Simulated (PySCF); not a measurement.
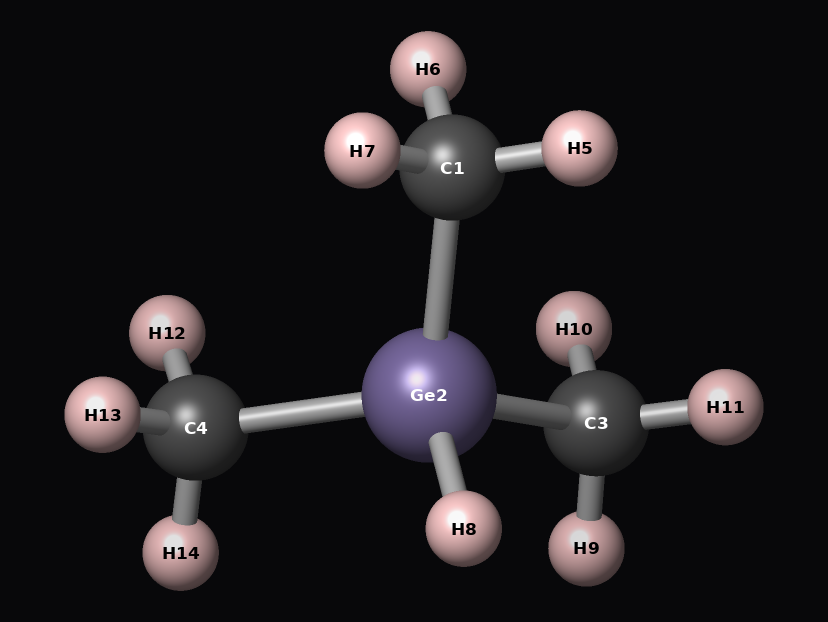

The geometry was computed by an optimisation with GFN2-xTB. No frequency run is at hand to confirm it as a minimum. Method: delta-SCF UKS SCAN, pcX-2 on the ionised atom, pcseg-1 elsewhere, spin-free X2C (PySCF 2.14.0).

Give the core-electron binding energies (to vacuum) of C1 1s.

```json
{"atom": "C1", "level": "1s", "binding energy (eV)": "289.9"}
```

The geometry is semi-empirical. Around Ge such bond lengths and angles can be off by a tenth of an ångström or more and by several degrees, and values that hang on the shape move with them.

Run time: the PySCF run behind this (14 atoms in its input) needed 8 s of wall time on one thread (processor not recorded).
